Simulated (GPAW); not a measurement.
# Ga chain with one P atom in line: one junction, four ways to compute it

The conductance of a Ga chain with one P atom in line at zero bias, for electrons of each energy, on one geometry (GPAW), by PBE and DZP basis; PBE and SZP basis; PBE and SZ basis; LDA and DZP basis. SZ, SZP and DZP are atomic-orbital bases of growing size. The atoms stand where they were built, without relaxation. Both spins are treated alike.

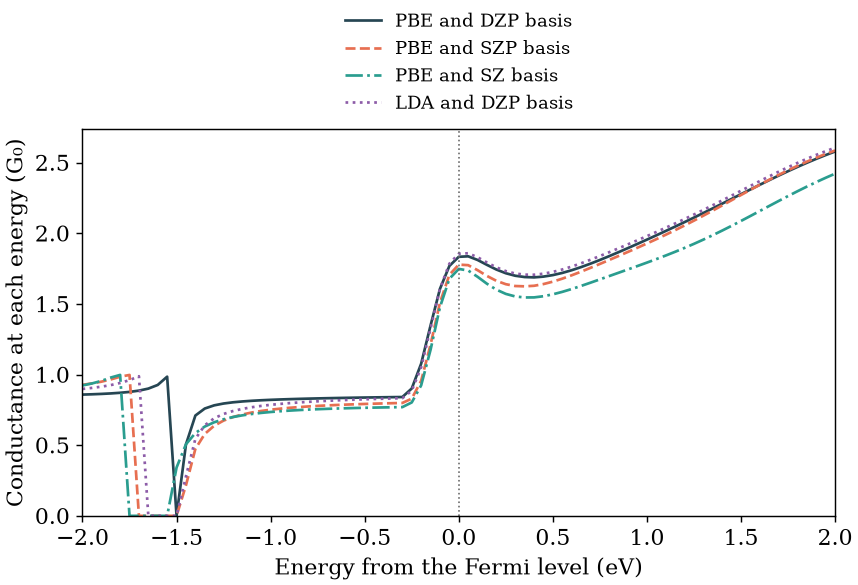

| run | conductance at the Fermi level (G₀ = 2e²/h) |
| --- | --- |
| PBE and DZP basis | 1.83 |
| PBE and SZP basis | 1.78 |
| PBE and SZ basis | 1.75 |
| LDA and DZP basis | 1.86 |

At the Fermi level the conductances lie within 7 % of each other. The largest difference from the first one anywhere in the window is 0.98 G₀. Peaks and dips narrower than the step between energies can be missed or misdrawn.

Measured cost of this study's runs, whether or not they are used above (GPAW, transmission, Ga10P, 11 atoms, k-mesh 1×1×3, transverse mesh 1×1), all on 1 thread of Arm Neoverse V2, shared host:

| level | basis | wall time |
| --- | --- | --- |
| PBE, LCAO | dzp | 32 s |
| PBE, LCAO | szp(dzp) | 27 s |
| PBE, LCAO | sz(dzp) | 20 s |
| LDA, LCAO | dzp | 26 s |
